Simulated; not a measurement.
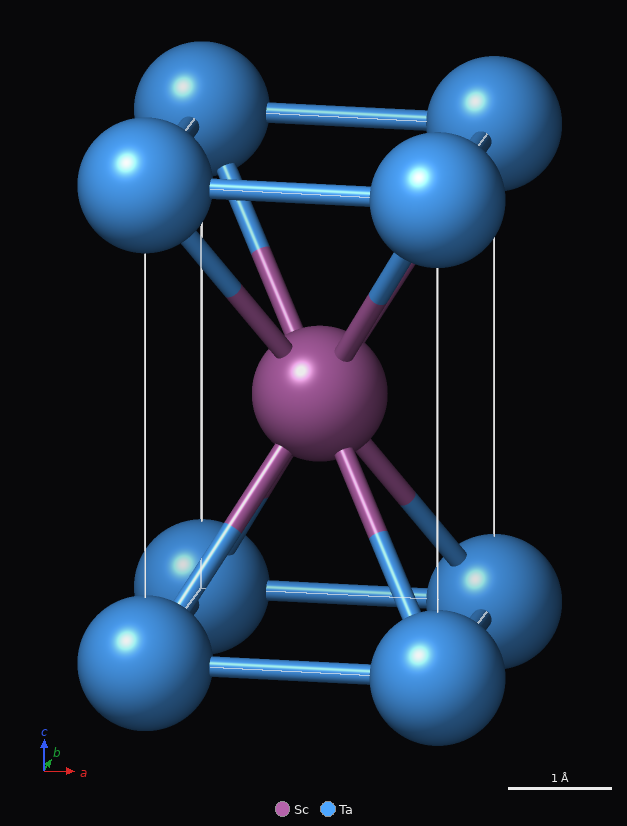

Ball-and-stick representation of a periodic structure, projected slightly off an axis. The wireframe shows the conventional unit cell. Cell: a = 2.90 Å, b = 2.90 Å, c = 4.82 Å, α = 90.00°, β = 90.00°, γ = 90.00°.

The structure was taken from a structure type filled with these elements by a generator (whether the compound takes this form wasn't checked). Earlier steps of the study, as a rule a relaxation of our own, may have changed the cell and positions, so they can lie some per cent off the listed ones. It went into a calculation with the program.

**Notes on the structure:**

The stoichiometry is ScTa. It is primitive tetragonal, space group P4/mmm (No. 123). With Z = 1, the cell contains 1 Sc, 1 Ta. Each Sc atom is coordinated by eight Ta and four Sc in a distorted cuboctahedral arrangement (about 3.2 Å to Ta, 2.9 Å to Sc). About every Ta there are eight Sc and four Ta in a distorted cuboctahedral arrangement (about 3.2 Å to Sc, 2.9 Å to Ta). The bonds build a three-dimensional framework.

Calculation details: DFT PBE, scalar-relativistic, plane waves, PAW; cutoff 420 eV, an 18×18×12 k-point grid, Gaussian smearing of 0.1 eV, no spin polarisation.

**Does it come out as a metal, or with a gap?**

A metal: bands cross the Fermi level.

**How charged are the atoms, by the Bader scheme?**

Sc +1.10 e; Ta -1.10 e.

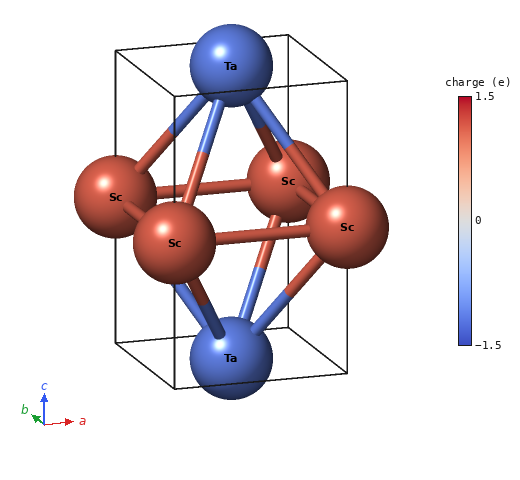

The atoms coloured by those charges. The run's cell of 2 atoms is drawn, so axes and origin can differ from the first picture.

**Has the structure come to rest?**

Yes. All forces vanish to within 0.01 eV/Å. The pressure is 0.0 GPa, close to zero.

The PBE single point behind this (2 atoms in its input) took 98 s (wall time) on one thread of Intel Xeon at 2.5 GHz (Skylake/Cascade Lake), with a peak memory of 0.59 GiB. Launch command: `dft run input.yaml --threads 1 --pin off --max-ram 2560MiB --backend cpu --events-out ev --progress --plain --runs-dir out`. The host was shared, so the time is rough. The program was a development build.
